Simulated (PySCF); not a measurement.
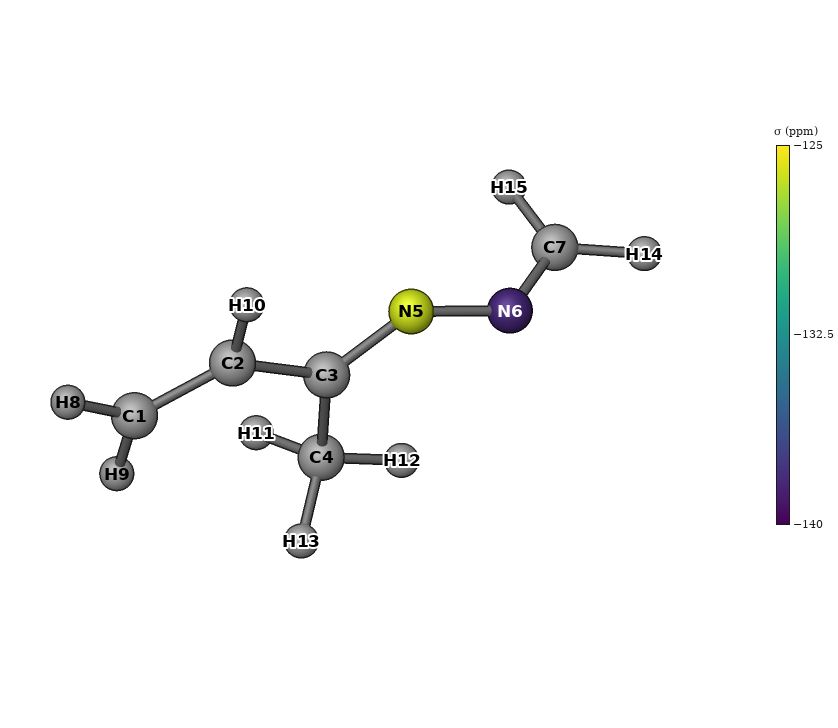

Atoms are coloured by their isotropic NMR shieldings (N only, the others grey). Computed geometry: GFN2-xTB optimisation. No frequency run is at hand to confirm it as a minimum. Method: GIAO PBE0/pcSseg-1 NMR shielding, non-relativistic, gas phase (PySCF 2.14.0).

Give the isotropic NMR shieldings of the N atoms atom by atom.

```json
{"atom": "N5", "σ (ppm)": "−126.1"}
{"atom": "N6", "σ (ppm)": "−138.3"}
```

Cost: the PBE0/pcSseg-1 NMR shielding run behind this (15 atoms in its input) needed 17 s (wall time) on one thread (processor not recorded).
